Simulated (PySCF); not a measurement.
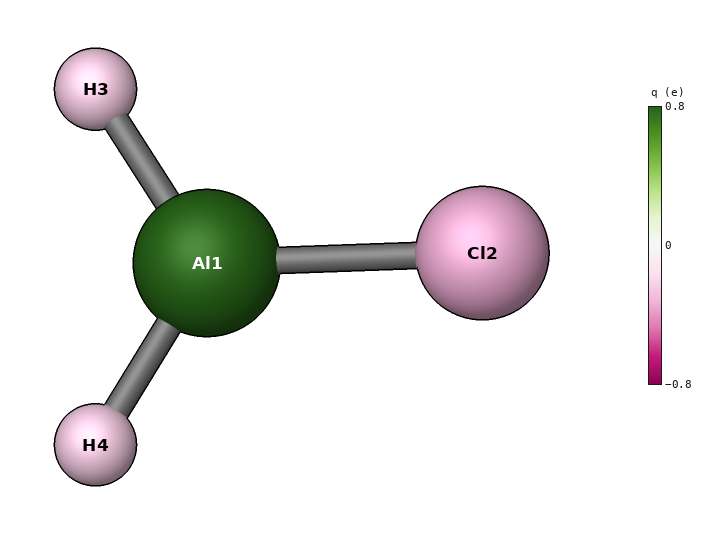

Atoms are coloured by their IAO charges. The computed structure is the end point of a GFN2-xTB optimisation. No frequency run is at hand to confirm it as a minimum. Level of theory: PBE0/pcSseg-1, gas phase (PySCF 2.14.0).

Give the IAO charges atom by atom.

```csv
atom,value (e)
Al1,0.79
Cl2,−0.34
H3,−0.23
H4,−0.23
```

The geometry is semi-empirical. Around Al such bond lengths and angles can be off by a tenth of an ångström or more and by several degrees, and values that hang on the shape move with them.

The PBE0/pcSseg-1 NMR shielding run behind this (4 atoms in its input) took 3.3 s (wall time) on one thread of Arm Neoverse V1, with a peak memory of 0.28 GiB. The host was shared, so the time is rough.
